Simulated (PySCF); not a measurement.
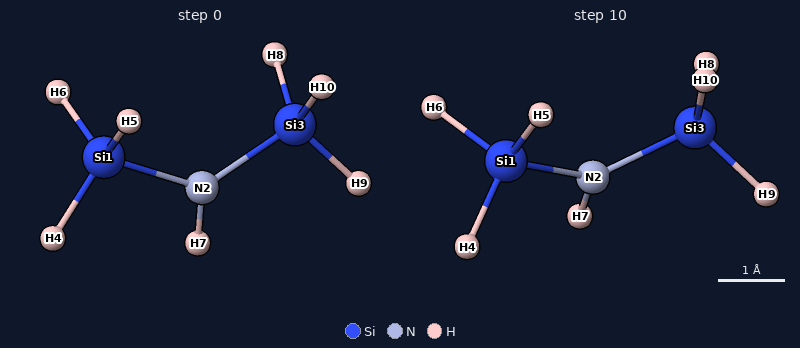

The structure of Si2NH7 before (left) and after (right) a relaxation, at one scale.

The picture is a ball-and-stick view, seen at a tilt.

The start comes from GFN2-xTB. Its atoms were then displaced at random by about 0.01 Å.

Level of theory: PySCF 2.14.0, density-fitted response routines, PBE0-D3(BJ)/def2-SVP geometry optimisation, gas phase. 

### What changed between the two?

Over 10 geometry steps the energy falls by 18.5 kJ/mol. The largest move after the best rigid fit is that of H7, 0.74 Å. Largest moves by element: H 0.74 Å, N 0.35 Å, Si 0.08 Å. Among the contacts that change: Si3–H9 1.431 → 1.496 Å, Si1–H6 1.443 → 1.498 Å, Si3–H8 1.450 → 1.498 Å, Si1–H5 1.467 → 1.492 Å. Bond angles that change, for instance: H4–Si1–H6 112.4° → 107.0°, N2–Si1–H4 106.0° → 110.6°, H9–Si3–H10 112.7° → 109.7°. Among other motions, groups turn about N2–Si3 by about 40°, Si1–N2 by about 35°.

Time and hardware: the PBE0-D3(BJ)/def2-SVP geometry optimisation behind this (10 atoms in its input) took 22 s on one thread of Arm Neoverse V1, with a peak memory of 0.37 GiB. The host was shared, so the time is rough.
